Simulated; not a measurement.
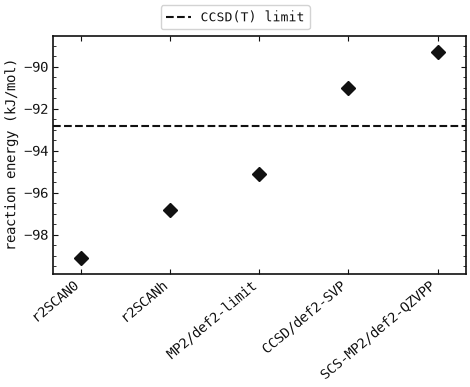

Electronic reaction energy of C₂H₇GaO (C[CH](O)[GaH2]) + PH₃S (PS) → GaPH₄S (S[PH][GaH2]) + C₂H₆O (CCO) (SMILES in brackets) at several levels (functionals in def2-TZVPP unless a basis is named), isolated molecules at PBE0-D4 triple-zeta geometries, minima by their frequencies, no zero-point or thermal terms. The line is frozen-core CCSD(T) at the basis limit (MP2 extrapolated from triple and quadruple zeta, plus CCSD(T) less MP2 in a smaller set). The distance of CCSD/def2-SVP and SCS-MP2/def2-QZVPP to the limit includes basis error.

> What do zero-point energy and temperature add?

Zero-point change 10.8 kJ/mol; at 298.15 K and 1 bar the CCSD(T) limit plus thermal terms gives an enthalpy of reaction of −83.3 and a free energy of −80.4 kJ/mol (harmonic PBE0-D4 modes, ideal gas).

> Give the values.

| level | kJ/mol | less CCSD(T) limit |
| --- | --- | --- |
| r2SCAN0 | −99.1 | −6.3 |
| r2SCANh | −96.8 | −4.0 |
| MP2/def2-limit | −95.1 | −2.3 |
| CCSD/def2-SVP | −91.0 | 1.8 |
| SCS-MP2/def2-QZVPP | −89.3 | 3.5 |
| CCSD(T) limit | −92.8 | 0.0 |

Note: no scalar relativity up to krypton; outer-core shells are correlated without core-valence functions, which makes the correlated values less sure.
